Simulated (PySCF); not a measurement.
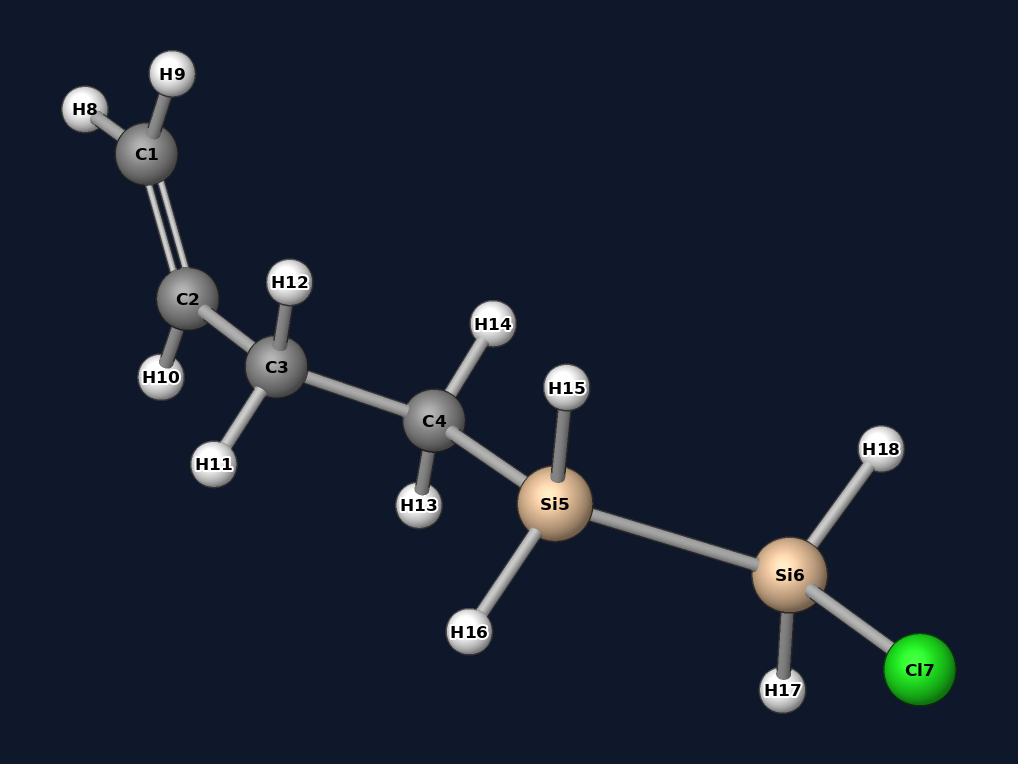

The questions are on isotropic NMR shieldings of the Si atoms. The geometry was computed by an optimisation with GFN2-xTB. No frequency run is at hand to confirm it as a minimum. Properties computed with GIAO PBE0/pcSseg-1 NMR shielding, non-relativistic, gas phase (PySCF 2.14.0).

Give the isotropic NMR shieldings of the Si atoms atom by atom.

| atom | σ (ppm) |
| --- | --- |
| Si5 | 417.2 |
| Si6 | 383.0 |

The geometry is semi-empirical. Around Si such bond lengths and angles can be off by a tenth of an ångström or more and by several degrees, and values that hang on the shape move with them.

Cost: the PBE0/pcSseg-1 NMR shielding run behind this (18 atoms in its input) took 55 s of wall time on one thread of Arm Neoverse N1, with a peak memory of 0.8 GiB. The host was shared, so the time is rough.
